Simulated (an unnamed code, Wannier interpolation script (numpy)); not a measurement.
# honeycomb sheet of Ge: spin Hall conductivity from Wannier functions

Wanted: a Wannier model of honeycomb sheet of Ge with spin–orbit coupling and its spin Hall conductivity.

Method: PBE, plane waves, spinors with spin–orbit coupling; Wannier interpolation on the unnamed code's states.

## 1. The structure

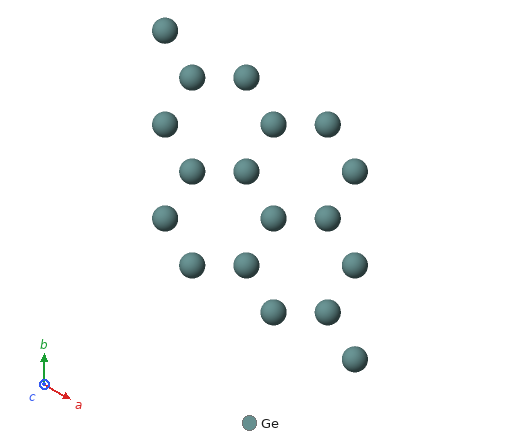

The cell as given, from above (germanium teal). 3×3×1 cells are drawn.

The cell holds 2 atoms: 2 Ge. Its edges and angles: a = 3.976 Å, b = 3.976 Å, c = 13.700 Å, α = 90.0°, β = 90.0°, γ = 120.0°. own sheet built from covalent radii, 13 A of vacuum; start for a relaxation. Vacuum lies along c.

 

## 2. Coarse relaxation

The built sheet is only a guess, so atoms and in-plane cell are relaxed first, cheaply: no spin–orbit coupling and a coarse mesh. The height of the cell is held.

File input.yaml:

```yaml
crystal:
  lattice:
    - [3.976179, 0.0, 0.0]
    - [-1.98809, 3.443472, 0.0]
    - [0.0, 0.0, 13.7]
  atoms:
    - { symbol: Ge, position: [0.33333333, 0.66666667, 0.52554745] }
    - { symbol: Ge, position: [0.66666667, 0.33333333, 0.47445255] }
kpoints:
  mp_grid: { grid: [5, 5, 1] }
scf:
  occupations: { method: fermi_dirac, width: 0.05 }
  max_iter: 100
hamiltonian:
  xc: pbe
relax:
  adjacent_minimum: "off"
  f_tol: 0.05
  max_steps: 40
  cell: { fix: [c, alpha, beta] }
```

Command:

```
$ dft run input.yaml --threads 4 --pin off --max-ram 10240MiB --backend cpu --events-out ev --progress --plain --runs-dir out
```

Numbers of over 12 decimals in the logs are rounded to 6 here.

The log of the run:

```text
Engine: dft, x86_64-unknown-linux-gnu
Pseudopotentials: kind: paw
Pseudopotential: Ge, paw, valence charge 14, recommended cutoff 420 eV (normal), Ge.paw
Functional definition: PBE
  parameter kappa = 0.804
  parameter beta = 0.066725
  exchange = pbe_x(kappa = kappa, mu = beta*pi^2/3)
  correlation = pbe_c(beta = beta)
Crystal: 2 atoms, lattice volume = 187.578 Å³
[...]
--- Relaxed structure (3 steps of the walk, 3 accepted, 1 SCFs on fresh bases) ---
  F+E_penalty+E_count = -8588.95330698 eV   max|allowed force component| = 1.251e-2 eV/Å   (the final SCF, on the basis selected at the relaxed cell)
  cell:  # Å, volume = 193.9649 Å³
    - [4.043300, 2.9354822737748066e-7, 0]
    - [-2.021650, 3.501601, 0]
    - [0, 0, 13.7]
  atoms:
    - { symbol: Ge, position: [0.333333, 0.666667, 0.524701] }
    - { symbol: Ge, position: [0.666667, 0.333333, 0.475299] }
[key lines of the parts left out:]
SCF converged after 7 iterations
Free energy (F): -8588.953307 eV
Fermi energy:    -1.481851 eV
P = ⅓ Tr σ = 0.0240 GPa (0.240 kbar)
```

Wall time 2.3 s (4 threads of AMD EPYC 9R14 (Zen 4), shared host); peak memory 0.48 GiB.

Relaxation path:

```tsv
step	energy less that of the first step (eV)	largest force component (eV/Å)	pressure (GPa)	volume (Å³)
1	0.0000	0.0080	0.59	187.58
2	-0.0151	0.1101	0.16	192.90
3	-0.0172	0.0126	0.02	193.96
4*	-0.0175	0.0125	0.02	193.96
```

Relaxation steps marked * repeat the geometry before them on a plane-wave basis chosen anew for their cell, so energy and pressure can jump there.

The run keeps the 12 symmetry operations that it works with, so distortions that break them were not tested.

```tsv
cell as run	before	after	change
a (Å)	3.976	4.043	+1.7 %
b (Å)	3.976	4.043	+1.7 %
```

The atoms that moved most (Å, along periodic axes as changes of fractional coordinates times the final cell, across vacuum about the mean position):

```tsv
atom	dx	dy	dz	length
Ge1	0.000	0.000	-0.012	0.012
Ge2	0.000	0.000	0.012	0.012
```

Final coordinates:

```xyz
2
Lattice="4.0433 0.0000 0.0000 -2.0217 3.5016 0.0000 0.0000 0.0000 13.7000" Properties=species:S:1:pos:R:3
Ge    0.0000    2.3344    7.1884
Ge    2.0217    1.1672    6.5116
```

## 3. Relaxation

A finer mesh and a tighter force limit carry the relaxation on; a new start also renews the basis for the changed cell.

File input.yaml:

```yaml
crystal:
  lattice:
    - [4.0433004221, 2.935e-07, 0.0]
    - [-2.0216504653, 3.5016007339, 0.0]
    - [0.0, 0.0, 13.7]
  atoms:
    - { symbol: Ge, position: [0.3333333333, 0.6666666667, 0.5247013878] }
    - { symbol: Ge, position: [0.6666666667, 0.3333333333, 0.4752986122] }
kpoints:
  mp_grid: { grid: [7, 7, 1] }
scf:
  occupations: { method: fermi_dirac, width: 0.05 }
  max_iter: 100
hamiltonian:
  xc: pbe
relax:
  adjacent_minimum: "off"
  f_tol: 0.01
  max_steps: 60
  cell: { fix: [c, alpha, beta] }
```

The log of the run:

```text
[...]
Crystal: 2 atoms, lattice volume = 193.965 Å³
Basis set: ecut = 420 eV, 3813 PW (Γ), exchange–correlation on 60×60×192 points (8 copies of the dense FFT grid, shifted against one another)
Bands: 18, of which v1, the nominal top of the filled ones, is band 14 counted from 1 (13 counted from 0)
Symmetry: 12 space group operations
[...]
k-points: 8 of 49
[...]
-0.000000      -0.014120       0.000000
       -0.000000      -0.000000       0.004179
  P = ⅓ Tr σ = -0.0080 GPa (-0.080 kbar)
--- Relaxed structure (1 steps of the walk, 1 accepted, 1 SCFs on fresh bases) ---
[...]
cell:  # Å, volume = 193.9649 Å³
    - [4.043300, 2.9354130627137326e-7, 0.0]
    - [-2.021650, 3.501601, 0.0]
    - [0.0, 0.0, 13.7]
  atoms:
    - { symbol: Ge, position: [0.333333, 0.666667, 0.524701] }
    - { symbol: Ge, position: [0.666667, 0.333333, 0.475299] }
[key lines of the parts left out:]
SCF converged after 5 iterations
Free energy (F): -8589.006797 eV
Fermi energy:    -1.484680 eV
```

The job ended after 0.76 s (4 threads; peak memory 0.5 GiB).

Little changed from the start: no atom moved by 0.005 Å and no cell edge by 0.1 %.

## 4. SCF on spinors

Without spin–orbit coupling the spin Hall conductivity of a non-magnetic crystal vanishes, so the run uses two-component states. It also sets the energy scale for the windows of the Wannier step. A path through the zone is solved too, as a test for the model.

input.yaml, the sections that differ from step 3:

```yaml
kpoints:
  mp_grid: { grid: [6, 6, 1] }
  band_path:
    path:
      - [0.0, 0.0, 0.0]
      - [0.5, 0.0, 0.0]
      - [0.3333333333, 0.3333333333, 0.0]
      - [0.0, 0.0, 0.0]
    npoints: 15
scf:
  occupations: { method: fermi_dirac, width: 0.05 }
  n_extra_bands: 10
  max_iter: 120
magnetization:
  noncollinear: true
  spin_orbit: true
output:
  write_bands: true
  eigenvalues: true
checkpoint:
  write: ck
# crystal, hamiltonian: as in step 3
# relax: removed
```

The log of the run:

```text
[...]
non-collinear run that drives no moment, with spin-orbit: no starting moment large enough to seed its density (crystal.atoms[].spin), no starting occupations that ask for one, no magnetisation constraint and no magnetic field, so the semilocal B_xc is pinned to zero
Crystal: 2 atoms, lattice volume = 193.965 Å³
Basis set: ecut = 420 eV, 3813 PW (Γ)
Bands: 38, of which v1, the nominal top of the filled ones, is band 28 counted from 1 (27 counted from 0)
Symmetry: 12 space group operations + 12 with time reversal
[...]
k-points: 7 of 36
Projection manifold: j_resolved (fully-relativistic pseudo-atomic orbitals)
[...]
SCF iter   1: F=—  HF=-8589.312104 eV  |F-HF|=—  |Δ(HF+E_count)|=         —  Δρ=1.52e-2  dr2=5.35e-1  dr2_m=0.00e0 (ungated)  ethr=1.89e-3  |M|=0.00e0 ∫|m|=0.00e0 μB  |m|>n=0.0e0 m-floor=0.0e0 τ_xc=0.0e0  β_m=1.00  ⟨swp⟩=1.1  Hψ=905  notcnv=0
[...]
spin=Noncollinear: LDOS preconditioning applied to the charge; magnetization (m_x, m_y, m_z) channels mix plain (no charge-response kernel on spin).
SCF iter   2: F=—  HF=-8589.172344 eV  |F-HF|=—  |Δ(HF+E_count)|=   1.40e-1  Δρ=3.93e-3  dr2=2.57e-2  dr2_m=0.00e0 (ungated)  ethr=1.89e-3  |M|=0.00e0 ∫|m|=0.00e0 μB  |m|>n=0.0e0 m-floor=0.0e0 τ_xc=0.0e0  β_m=0.96  ⟨swp⟩=4.0  Hψ=296  notcnv=0  defer=10
[...]
SCF iter   8: F=-8589.177239 eV  HF=-8589.177239 eV  |F-HF|=2.10e-9  |Δ(HF+E_count)|=   1.22e-7  Δρ=6.69e-7  dr2=1.02e-9  dr2_m=0.00e0 (ungated)  ethr=3.57e-10  |M|=0.00e0 ∫|m|=0.00e0 μB  |m|>n=0.0e0 m-floor=0.0e0 τ_xc=0.0e0  ⟨swp⟩=12.1  Hψ=529  notcnv=0
SCF 1 converged in 8 iterations: F = -8589.177239 eV  dr2 = 1.02e-9
[...]
NSCF: frozen V_eff on 46 k-points
SCF converged after 8 iterations
Magnetization: |M| = 0.0000 μB,  M = (+0.0000, +0.0000, +0.0000) μB
Absolute magnetization: 0.0000 μB (∫|m|)
  site 0: m = (+0.0000, +0.0000, +0.0000) μB, |m| = 0.0000 μB  (R = 1.00 Å)
  site 1: m = (+0.0000, +0.0000, +0.0000) μB, |m| = 0.0000 μB  (R = 1.00 Å)
Free energy (F): -8589.177239 eV
[...]
Internal energy: -8589.169603 eV  (E = F + TS)
E sigma→0 (E₀):  -8589.173421 eV
Entropy (-TS):   -0.007635 eV (-3.818 meV/atom)
Fermi energy:    -1.480807 eV
[...]
--- Band table (eV; the first three rows and the last of 7) ---
  k-point 0: bands = [... 24 lower, -2.0652, -2.0652, -1.8683, -1.8683, -1.0200, -1.0200, 0.8388, 0.8388, ... 6 higher]
  k-point 1: bands = [... 24 lower, -3.5656, -3.5656, -2.4841, -2.4841, 0.4624, 0.4624, 0.9362, 0.9362, ... 6 higher]
  k-point 2: bands = [... 24 lower, -3.2798, -3.2798, -3.1961, -3.1961, -0.1401, -0.1401, 0.6149, 0.6149, ... 6 higher]
  k-point 6: bands = [... 24 lower, -5.2047, -5.2047, -1.4929, -1.4929, -1.4688, -1.4688, 2.9360, 2.9360, ... 6 higher]
```

It took 6.4 s on 4 threads; peak memory 0.86 GiB.

Read from the output:

| Property | Result |
| --- | --- |
| Fermi energy | -1.481 eV |
| gap, the smaller of mesh and path | 0.024 eV |

The run, held to time reversal, converged; its Fermi energy lies at -1.48 eV on this program's zero.

## 5. Topological invariants

The run restarts from the converged density, follows the filled states over planes of the zone, and reads parities where the symmetry of the state allows it.

input.yaml, the sections that differ from step 4:

```yaml
kpoints:
  mp_grid: { grid: [6, 6, 1] }
checkpoint:
  read: ck
output:
  topological_invariants: true
# crystal, scf, hamiltonian, magnetization: as in step 4
```

The log of the run:

```text
[...]
Crystal: 2 atoms, lattice volume = 193.965 Å³
Basis set: ecut = 420 eV, 3813 PW (Γ)
Bands: 38, of which v1, the nominal top of the filled ones, is band 28 counted from 1 (27 counted from 0)
[... 1 set-up line left out ...]
[...]
k-points: 7 of 36
[...]
--- Topological invariants of the lowest 28 bands, as many as the electrons (of this functional, at the state reached) ---
  two sampled axes: the sheet's index is ν = 1
  bands 28 and 29 are separated throughout the plane, as estimated from the states at the SCF's k-points
  smallest direct gap kept (no minimum is searched for): 0.0241 eV, known to 4.9e-4 eV, at k = (0.3333, 0.3333, 0.0000) in reciprocal vectors
  plane       ν
  k3 = 0      1
[key lines of the parts left out:]
Converged-ψ floor refinement (derivative, response, wavefunction or occupation consumer): ⟨swp⟩=5.1  Hψ=1135  notcnv=0
SCF converged after 2 iterations
Magnetization: |M| = 0.0000 μB,  M = (+0.0000, +0.0000, +0.0000) μB
Free energy (F): -8589.177239 eV
Fermi energy:    -1.480807 eV
```

Elapsed: 7.5 s, on 4 threads; peak memory 0.99 GiB.

Planes of the zone:

```tsv
normal	place	result
b3	centre	ν = 1
```

Odd-parity filled bands at the time-reversal-invariant points:

```tsv
k	odd bands
(0.0, 0.0, 0.0)	12
(0.0, 0.5, 0.0)	14
(0.5, 0.0, 0.0)	14
(0.5, 0.5, 0.0)	14
```

The Z₂ index is 1: the filled bands are those of a quantum spin Hall system, with protected edge states across the direct gap.

## 6. The Wannier set

The dense sums are done on a tight-binding model made from this coarse mesh. The frozen window covers the Fermi energy, where the model has to be best; the outer window reaches high to give the trial orbitals states to project on.

Trial orbitals: Ge 4s and Ge 4p (16 spinor functions). The windows are counted from the Fermi energy of the run before: outer to 11.4 eV above it, frozen to 3.0 eV.

input.yaml, as its differences from that of step 5:

```diff
@@ -22,2 +22,14 @@
 output:
-  topological_invariants: true
+  wannier:
+    kmesh: [4, 4, 1]
+    projections: [{ species: Ge, l: s, shell: 4 }, { species: Ge, l: p, shell: 4 }]
+    seedname: w
+    disentanglement:
+      window: [-12.89, 9.93]
+      frozen_window: [-12.89, 1.53]
+      conv_tol: 1.0e-07
+      mix: 0.5
+    minimise: true
+    conv_tol: 1.0e-05
+    max_iter: 1500
+    write_tb: true
```

The log of the run:

```text
[...]
Crystal: 2 atoms, lattice volume = 193.965 Å³
Basis set: ecut = 420 eV, 3813 PW (Γ)
Bands: 38, of which v1, the nominal top of the filled ones, is band 28 counted from 1 (27 counted from 0)
[... 1 set-up line left out ...]
[...]
k-points: 7 of 36
Projection manifold: j_resolved (fully-relativistic pseudo-atomic orbitals)
[...]
SCF iter   2: F=-8589.177239 eV  HF=-8589.177239 eV  |F-HF|=1.64e-8  |Δ(HF+E_count)|=   5.34e-8  Δρ=2.28e-6  dr2=6.43e-9  dr2_m=0.00e0 (ungated)  ethr=8.51e-12  |M|=0.00e0 ∫|m|=0.00e0 μB  |m|>n=0.0e0 m-floor=0.0e0 τ_xc=0.0e0  ⟨swp⟩=9.4  Hψ=563  notcnv=0
SCF 1 converged in 2 iterations: F = -8589.177239 eV  dr2 = 6.43e-9
[...]
WARN: eigensolver did not converge in 7 slots of this pass, the one above among them; of largest residual over every band (k=0): 2 band(s) unlocked (lowest unlocked band 36, counted from 0; max residual 7.60e-3 eV among the unlocked bands, 7.60e-3 eV over every band); of lowest unlocked band (k=1): band 34
the Wannier pass solved 7 of the 16 points of its mesh, and has the states at the others by symmetry: states obtained by the crystal's operations at points that were solved too leave a residual of 6.98e-13 eV (read by the count's bands and the next), within 1.11e-5 eV
[...]
SCF converged after 2 iterations
Magnetization: |M| = 0.0000 μB,  M = (+0.0000, +0.0000, +0.0000) μB
Absolute magnetization: 0.0000 μB (∫|m|)
  site 0: m = (+0.0000, +0.0000, +0.0000) μB, |m| = 0.0000 μB  (R = 1.00 Å)
  site 1: m = (+0.0000, +0.0000, +0.0000) μB, |m| = 0.0000 μB  (R = 1.00 Å)
Free energy (F): -8589.177239 eV
[...]
Internal energy: -8589.169603 eV  (E = F + TS)
E sigma→0 (E₀):  -8589.173421 eV
Entropy (-TS):   -0.007635 eV (-3.818 meV/atom)
Fermi energy:    -1.480807 eV
[...]
--- Band table (eV; the first three rows and the last of 7) ---
  k-point 0: bands = [... 24 lower, -2.0652, -2.0652, -1.8683, -1.8683, -1.0201, -1.0201, 0.8388, 0.8388, ... 6 higher]
  k-point 1: bands = [... 24 lower, -3.5656, -3.5656, -2.4841, -2.4841, 0.4624, 0.4624, 0.9362, 0.9362, ... 6 higher]
  k-point 2: bands = [... 24 lower, -3.2798, -3.2798, -3.1961, -3.1961, -0.1401, -0.1401, 0.6149, 0.6149, ... 6 higher]
  k-point 6: bands = [... 24 lower, -5.2048, -5.2048, -1.4929, -1.4929, -1.4688, -1.4688, 2.9360, 2.9360, ... 6 higher]
Wannier search: line search 1 of at most 1500: gauge-dependent spread (as the search counts it) 10.6787079 Å², largest recent change 3.2e0 Å² and fall left 4.5e-2 Å² against conv_tol 1.0e-5 Å², 0 stops escaped
WARN: <dir> by an estimate from the overlaps, the levels of the selected subspace lie 0.023 eV from the frozen bands on average, midway between mesh points. Up to 0.02 eV counts as a good interpolation. More projections, another frozen window or a finer output.wannier.kmesh can bring them closer
```

Run time: 10 s. Hardware: 4 threads; peak memory 0.9 GiB; 38 s of CPU time.

Numbers from this step:

```yaml
gauge_invariant_spread: 26.11 Å²
total_spread: 30.76 Å²
line_searches_of_the_spread: 26
subspace_iterations: 32
mean_miss_of_frozen_states_between_mesh_points: 0.02306 eV
```

The run warns that some states missed the solver's threshold; the test on the path below shows whether that reached the model.

## 7. Sums over the zone

The spin Berry curvature peaks sharply where spin–orbit coupling splits states near the Fermi energy, so the sum is repeated on finer meshes, and a temperature smooths the occupation step.

A script picks the subspace from the projections, lowers the spread by a short descent, and takes spin and orbital operators from the orthonormalised projections. Pairs of states closer than 0.02 eV are damped in the spin and orbital sums (the key broadening serves the optics alone). Meshes are rounded to multiples of the Wannier mesh, and the results are averaged over the point group, which imposes its zeros and equalities. The tops of the windows are set anew from the energies on the Wannier mesh. The cell holds 13.7 Å along the normal, vacuum included. Logs give S/cm of that cell; tables and results give the sheet's conductance, and components with a current or field along the normal have no meaning.

File berry.in:

```
seed = w
model = projections
fermi_energy = -1.48082
temperature = 100
threads = 4
meshes = 48 48 1  100 100 1  148 148 1
reduce_mesh = true
outer_window = -12.89 9.47
frozen_window = -12.89 1.53
subspace_iterations = 15
spread_steps = 150
start = atomic
broadening = 0.1
bands_file = bands.tsv
path = 0 0 0  0.5 0 0  0.33333333 0.33333333 0  0 0 0
check_window = 1.51
```

Command:

```
$ python berry.py berry.in
```

The log of the run:

```text
Wannier interpolation of Berry-phase quantities

 bands 60, functions 16, k-points 16 (4 4 1), neighbours 8
 states in the outer window: 32 to 38; frozen: 10 to 12
 subspace: Omega_I = 27.2306 A^2 after 15 iterations; least singular value of the projections 3.65e-01; spread descent 41 steps; share on the trial orbitals 0.9780
 total spread 34.6569 A^2
   n      centre (A)                     spread (A^2)
   1    0.0000    2.3811    6.6216     1.9695
   2    0.0000    2.3811    6.6216     1.9695
   3    2.0216    1.1205    7.0784     1.9695
   4    2.0216    1.1205    7.0784     1.9695
   5    0.0000    2.8393    7.7130     1.9653
   6    0.0000    2.8393    7.7130     1.9653
[...]
sums are averaged over 24 operations of the point group (12 with time reversal)

 bands on the path within 1.51 eV of the Fermi level: miss against the run's own, r.m.s. 76.5 meV, largest 247 meV (314 levels)
 model ready after 0 s

 anomalous Hall conductivity at the Fermi level (S/cm)
   mesh            T = 0: yz          zx          xy    |  T: yz          zx          xy       seconds   points summed
   48   48    1          0.0         0.0         0.0  |         0.0         0.0         0.0       0.3      2304
  100  100    1          0.0         0.0         0.0  |         0.0         0.0         0.0       0.2      1040
  148  148    1          0.0         0.0         0.0  |         0.0         0.0         0.0       0.2      2128
 mesh 48 48 1: spin Hall z:xy x:yz y:zx      47.0       0.7       1.4; orbital    -378.9     304.6     190.3; Nernst   0.000   0.000   0.000
 mesh 100 100 1: spin Hall z:xy x:yz y:zx      23.3       0.7       1.2; orbital    -384.3     298.7     181.0; Nernst   0.000   0.000   0.000
 mesh 148 148 1: spin Hall z:xy x:yz y:zx      23.0       0.7       1.2; orbital    -384.3     298.7     180.9; Nernst   0.000   0.000   0.000
 largest part removed by the averaging on the shifted mesh 48 48 1 (noise of model and mesh): ahc 0, shc 2, ohc 54

 at the Fermi level, T = 100 K: states below 8.000, density of states 0.003 /eV a cell
[...]
plasma energies xx yy zz (eV):    0.140    0.140    0.000
[...]
spin Hall conductivity ((hbar/e) S/cm); rows current, columns field
   x         0.5        0.0        0.0
             0.0       -0.5        0.7
             0.0       -1.2        0.0
   y         0.0       -0.5       -0.7
            -0.5        0.0        0.0
             1.2        0.0        0.0
   z         0.0       23.0        0.0
           -23.0        0.0        0.0
             0.0        0.0        0.0
 orbital (atom-centred) Hall conductivity ((hbar/e) S/cm); rows current, columns field
   x       324.0        0.0        0.0
             0.0     -324.0      298.7
             0.0     -180.9        0.0
   y         0.0     -324.0     -298.7
          -324.0        0.0        0.0
           180.9        0.0        0.0
   z         0.0     -384.3        0.0
           384.3        0.0        0.0
             0.0        0.0        0.0
[...]
done after 1 s
```

The job ended after 1.4 s (4 threads; peak memory 0.09 GiB; 2.9 s of CPU time).

The model misses the run's bands near the Fermi energy by more than 50 meV r.m.s. or 400 meV, so its sums are not taken as properties.

Numbers from this step:

- least singular value of the projections: 0.3652
- miss along the path near the Fermi energy, r.m.s.: 0.07651 eV
- miss along the path near the Fermi energy, largest: 0.2470 eV

## 8. What came out

| Quantity | Value |
| --- | --- |
| Hall conductivities | none obtained |

No Hall value is taken from this chain: the model missed its limits, as told above.

[Logs and program files are shortened in this print: banners, set-up blocks, solver, clock and traceback lines can be left out without a mark of their own.]

[Logs are printed without paths, hosts, clocks, repeated set-up lines and the standing remarks that a program may print on its own settings, such as how far it seeks lower states.]

[Hosts, paths, dates, database ids (printed as entryN), source tags and the programs' standing remarks are cut or masked in the printed files.]

[Where a cell is said to come from a database of computed structures, the database is the Materials Project.]

[Lattice constants of own cells that a recipe calls measured were typed without a cited source.]
